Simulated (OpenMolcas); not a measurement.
# AlCl (SMILES [Al][Cl]): a chain of runs

We compute the energy (HF/STO-3G), then the energy (CASSCF(2,2)/STO-3G), then the energy (CASPT2(2,2)/STO-3G), then a single-point energy (SC-NEVPT2(2,2)/STO-3G), then the energy (MRCI(2,2)/STO-3G) of AlCl. 

The results are computed with OpenMolcas 26.06.

1 further run of the same task is left out (set aside as unsound or not needed).

**1. Starting point**

AlCl has 2 atoms, charge 0, and is taken as a singlet. SMILES: `[Al][Cl]`. Geometry: the measured bond length.

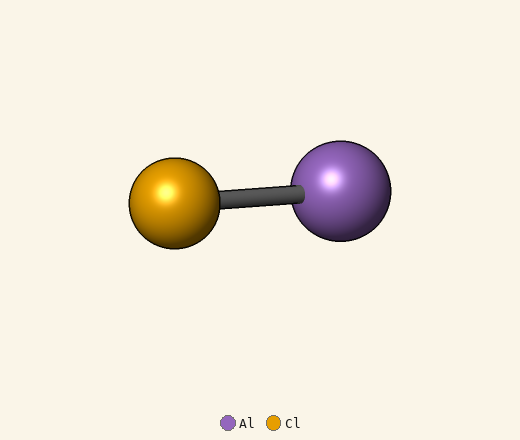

Viewed from a chosen angle; aluminium purple, chlorine amber.

**2. A single-point energy at HF/STO-3G (run 1)**

mol.xyz

```xyz
2

Al     0.000000     0.000000     0.000000
Cl     0.000000     0.000000     2.130113
```

step1.inp

```
* AlCl Hartree-Fock

&GATEWAY
 BASLIB=$CurrDir
 COORD=mol.xyz
 BASIS=STO-3G
 GROUP=NoSym

&SEWARD

&SCF
 PRORBITALS=1 1
```

The basis set STO-3G is read from a file made from the Basis Set Exchange's data (not shown).

Started as:

```bash
$ export MOLCAS_MEM=1860
$ pymolcas step1.inp > step1.log
```

Output:

```text
--- Start Module: gateway ---
[...]
--- Stop Module: gateway /rc=_RC_ALL_IS_WELL_ ---
--- Start Module: seward ---
[...]
      Basis functions           18
--- Stop Module: seward /rc=_RC_ALL_IS_WELL_ ---
--- Start Module: scf ---
[...]
       Convergence after   7 Iterations
[...]
::    Total SCF energy                               -693.6566080970
[...]
      Total spin, S                                     0.0000000000
[...]
      Total electronic charge=   30.000000
      Total            charge=   -0.000000
[...]
      Dipole Moment (debye):
      Origin of the operator (angstrom)=    0.0000    0.0000    1.2024
                   X= -3.1866E-16               Y= -1.1613E-16               Z= -4.2987E+00           Total=  4.2987E+00
      Quadrupole Moment (debye*angstrom):
[...]
--- Stop Module: scf /rc=_RC_ALL_IS_WELL_ ---
[...]
```

It took 1.7 s on 1 thread of Intel Xeon Platinum 8488C (Sapphire Rapids), shared host; peak memory 0.37 GiB.

**3. A single-point energy at CASSCF(2,2)/STO-3G (run 2)**

mol.xyz is that of step 2.

step2.input

```
&gateway
baslib
$CurrDir
coord
mol.xyz
basis
STO-3G
group
NoSym
&seward
&rasscf
fileorb
$CurrDir/step1.ScfOrb
spin
1
nactel
2 0 0
inactive
14
ras2
2
orblisting
Nothing
orbappear
Compact
```

The basis set STO-3G is read from a file made from the Basis Set Exchange's data (not shown).

Started as:

```bash
$ export MOLCAS_MEM=1860
$ pymolcas step2.input > step2.log
```

Output:

```text
--- Start Module: gateway ---
[...]
--- Stop Module: gateway /rc=_RC_ALL_IS_WELL_ ---
--- Start Module: seward ---
[...]
      Basis functions           18
--- Stop Module: seward /rc=_RC_ALL_IS_WELL_ ---
--- Start Module: rasscf ---
[...]
      Number of active orbitals                  2
[...]
      Spin quantum number                      0.0
[...]
      Active orbitals                            2
[...]
      Number of CSFs                             3
[...]
      Number of root(s) required                 1
[...]
      Convergence after  8 iterations
[...]
      printout of CI-coefficients larger than  0.05 for root  1
      energy=    -693.670549
      conf/sym  11     Coeff  Weight
             1  20   0.98839 0.97692
             3  02  -0.15194 0.02308
      Natural orbitals and occupation numbers for root  1
      sym 1:   1.953831   0.046169
      ************************************************************************************************************************
      *                                                    Final results                                                     *
[...]
::    RASSCF root number  1 Total energy:   -693.67054908
[...]
      Total electronic charge=   30.000000
      Total            charge=   -0.000000
[...]
      Dipole Moment (debye):
      Origin of the operator (angstrom)=    0.0000    0.0000    1.2024
                   X= -4.9596E-15               Y= -2.2987E-16               Z= -4.4480E+00           Total=  4.4480E+00
      Quadrupole Moment (debye*angstrom):
[...]
--- Stop Module: rasscf /rc=_RC_ALL_IS_WELL_ ---
[...]
```

Wall time 1.8 s (1 thread of Intel Xeon Platinum 8488C (Sapphire Rapids), shared host); peak memory 0.37 GiB.

**4. A single-point energy at CASPT2(2,2)/STO-3G (run 3)**

mol.xyz is that of step 3.

step3.inp

```
>>> EXPORT MOLCAS_PRINT=2

&gateway
  baslib=$CurrDir
  coord=mol.xyz
  basis=STO-3G
  group=NoSym

&seward

&rasscf
  fileorb=$CurrDir/step2.RasOrb
  spin=1
  nactel=2 0 0
  inactive=14
  ras2=2
  orblisting=Nothing
  orbappear=Compact

&caspt2
  imaginary=0.1
  frozen=10
```

The basis set STO-3G is read from a file made from the Basis Set Exchange's data (not shown).

Started as:

```bash
$ export MOLCAS_MEM=1860
$ pymolcas step3.inp > step3.log
```

Output:

```text
--- Start Module: gateway ---
[...]
--- Stop Module: gateway /rc=_RC_ALL_IS_WELL_ ---
[...]
      Basis functions           18
[...]
--- Start Module: rasscf ---
[...]
      Number of active orbitals                  2
[...]
      Spin quantum number                      0.0
[...]
      Active orbitals                            2
[...]
      Number of CSFs                             3
[...]
      Number of root(s) required                 1
[...]
      Convergence after  4 iterations
[...]
      printout of CI-coefficients larger than  0.05 for root  1
      energy=    -693.670549
      conf/sym  11     Coeff  Weight
             1  20   0.98839 0.97692
             3  02  -0.15194 0.02308
      Natural orbitals and occupation numbers for root  1
      sym 1:   1.953831   0.046169
      ************************************************************************************************************************
      *                                                    Final results                                                     *
[...]
::    RASSCF root number  1 Total energy:   -693.67054908
[...]
      Total electronic charge=   30.000000
      Total            charge=   -0.000000
[...]
      Dipole Moment (debye):
      Origin of the operator (angstrom)=    0.0000    0.0000    1.2024
                   X=  6.4449E-12               Y=  1.4379E-13               Z= -4.4480E+00           Total=  4.4480E+00
      Quadrupole Moment (debye*angstrom):
[...]
--- Stop Module: rasscf /rc=_RC_ALL_IS_WELL_ ---
--- Start Module: caspt2 ---
[...]
      E2 (Variational):          -0.0156466728
      Total energy:            -693.6861957521
[...]
      Reference weight:           0.98944
[...]
::    CASPT2 Root  1     Total energy:   -693.68619575
[...]
--- Stop Module: caspt2 /rc=_RC_ALL_IS_WELL_ ---
[...]
```

Wall time 1.9 s (1 thread of Intel Xeon Platinum 8488C (Sapphire Rapids), shared host); peak memory 0.37 GiB.

**5. A single-point energy at SC-NEVPT2(2,2)/STO-3G (run 4)**

mol.xyz is that of step 4.

step4.input

```
* AlCl NEVPT2
&GATEWAY
BasLib = $CurrDir
Coord = mol.xyz
Basis = STO-3G
Group = NoSym
&SEWARD
&RASSCF
FileOrb = $CurrDir/step2.RasOrb
Spin = 1
Nactel = 2 0 0
Inactive = 14
Ras2 = 2
OrbListing = Nothing
OrbAppear = Compact
&CASPT2
SC-NEVPT2
Frozen = 10
```

The basis set STO-3G is read from a file made from the Basis Set Exchange's data (not shown).

Started as:

```bash
$ export MOLCAS_MEM=1860
$ pymolcas step4.input > step4.log
```

Output:

```text
--- Start Module: gateway ---
[...]
--- Stop Module: gateway /rc=_RC_ALL_IS_WELL_ ---
[...]
      Basis functions           18
[...]
--- Start Module: rasscf ---
[...]
      Number of active orbitals                  2
[...]
      Spin quantum number                      0.0
[...]
      Active orbitals                            2
[...]
      Number of CSFs                             3
[...]
      Number of root(s) required                 1
[...]
      Convergence after  4 iterations
[...]
      printout of CI-coefficients larger than  0.05 for root  1
      energy=    -693.670549
      conf/sym  11     Coeff  Weight
             1  20   0.98839 0.97692
             3  02  -0.15194 0.02308
      Natural orbitals and occupation numbers for root  1
      sym 1:   1.953831   0.046169
      ************************************************************************************************************************
      *                                                    Final results                                                     *
[...]
::    RASSCF root number  1 Total energy:   -693.67054908
[...]
      Total electronic charge=   30.000000
      Total            charge=   -0.000000
[...]
      Dipole Moment (debye):
      Origin of the operator (angstrom)=    0.0000    0.0000    1.2024
                   X=  6.4449E-12               Y=  1.4379E-13               Z= -4.4480E+00           Total=  4.4480E+00
      Quadrupole Moment (debye*angstrom):
[...]
--- Stop Module: rasscf /rc=_RC_ALL_IS_WELL_ ---
--- Start Module: caspt2 ---
[...]
      E2 (Variational):          -0.0136633883
[...]
      E2 (Variational):          -0.0136626043
      Total energy:            -693.6842116836
[...]
      Reference weight:           0.99194
[...]
::    SC-NEVPT2 Root  1     Total energy:   -693.68421168
[...]
--- Stop Module: caspt2 /rc=_RC_ALL_IS_WELL_ ---
[...]
```

Run time: 1.7 s. Hardware: 1 thread of Intel Xeon Platinum 8488C (Sapphire Rapids), shared host; peak memory 0.37 GiB.

**6. A single-point energy at MRCI(2,2)/STO-3G (run 5)**

mol.xyz is that of step 5.

step5.inp

```
>>> EXPORT MOLCAS_PRINT=2

&gateway
 baslib=$CurrDir
 coord=mol.xyz
 basis=STO-3G
 group=NoSym

&seward

&rasscf
 fileorb=$CurrDir/step2.RasOrb
 spin=1
 nactel=2 0 0
 inactive=14
 ras2=2
 orblisting=Nothing
 orbappear=Compact

&motra
 lumorb
 frozen=10

&guga
 electrons=10
 spin=1
 inactive=4
 active=2
 ciall=1

&mrci
 sdci
```

The basis set STO-3G is read from a file made from the Basis Set Exchange's data (not shown).

Started as:

```bash
$ export MOLCAS_MEM=1860
$ pymolcas step5.inp > step5.log
```

Output:

```text
--- Start Module: gateway ---
[...]
--- Stop Module: gateway /rc=_RC_ALL_IS_WELL_ ---
[...]
      Basis functions           18
[...]
      Number of active orbitals                  2
[...]
      Spin quantum number                      0.0
[...]
      Active orbitals                            2
[...]
      Number of CSFs                             3
[...]
      Number of root(s) required                 1
[...]
      Convergence after  4 iterations
[...]
      printout of CI-coefficients larger than  0.05 for root  1
      energy=    -693.670549
      conf/sym  11     Coeff  Weight
             1  20   0.98839 0.97692
             3  02  -0.15194 0.02308
      Natural orbitals and occupation numbers for root  1
      sym 1:   1.953831   0.046169
      ************************************************************************************************************************
      *                                                    Final results                                                     *
[...]
::    RASSCF root number  1 Total energy:   -693.67054908
[...]
      Dipole Moment (debye):
      Origin of the operator (angstrom)=    0.0000    0.0000    1.2024
                   X=  6.4449E-12               Y=  1.4379E-13               Z= -4.4480E+00           Total=  4.4480E+00
      Quadrupole Moment (debye*angstrom):
[...]
--- Start Module: guga ---
[...]
--- Stop Module: guga /rc=_RC_ALL_IS_WELL_ ---
[...]
       (But an ACPF correction will be computed)
       USE THE DEFAULT ACPF G-VALUE GFAC=  0.20000000000000001
[...]
                      CI ENERGY:  -693.69450031
[...]
                ACPF CORRECTION:    -0.00057105
[...]
      Total electronic charge=   30.000000
      Total            charge=    0.000000
[...]
     ACPF CORRECTION:     -0.00057105
[...]
  CI State   1     Total energy:   -693.69450031     QDav:     -0.00071809     QACPF:     -0.00057105
[...]
```

It took 1.8 s on 1 thread of Intel Xeon Platinum 8488C (Sapphire Rapids), shared host; peak memory 0.37 GiB.

**7. Summary of results**

```
                                                    quantity          value
                              run 1, HF/STO-3G: total energy  -693.65661 Eh
                             run 1, HF/STO-3G: dipole moment         4.30 D
                               run 1, HF/STO-3G: HOMO energy       -5.93 eV
                               run 1, HF/STO-3G: LUMO energy        8.67 eV
                             run 1, HF/STO-3G: HOMO–LUMO gap       14.61 eV
                     run 2, CASSCF(2,2)/STO-3G: total energy  -693.67055 Eh
   run 2, CASSCF(2,2)/STO-3G: dipole moment (CASSCF density)         4.45 D
                     run 3, CASPT2(2,2)/STO-3G: total energy  -693.68620 Eh
   run 3, CASPT2(2,2)/STO-3G: dipole moment (CASSCF density)         4.45 D
                  run 4, SC-NEVPT2(2,2)/STO-3G: total energy  -693.68421 Eh
run 4, SC-NEVPT2(2,2)/STO-3G: dipole moment (CASSCF density)         4.45 D
                       run 5, MRCI(2,2)/STO-3G: total energy  -693.69450 Eh
     run 5, MRCI(2,2)/STO-3G: dipole moment (CASSCF density)         4.45 D
```
